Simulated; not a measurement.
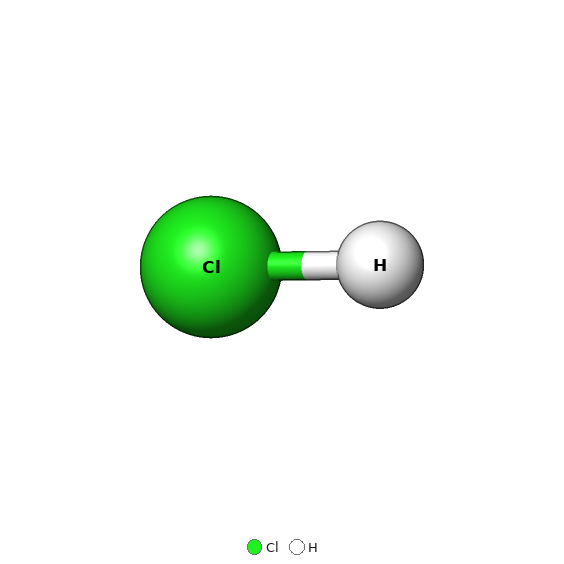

Ball-and-stick drawing of a structure.

The geometry was computed by an optimisation with PBE0-D4/def2-TZVP.

Identify the structure.

The molecule is HCl. The point group is C∞v.

Time and hardware: a run of the PBE0-D4/def2-TZVP relaxation behind this took 0.4 s of wall time on 8 threads of Arm Neoverse V2. Shared host; development build.
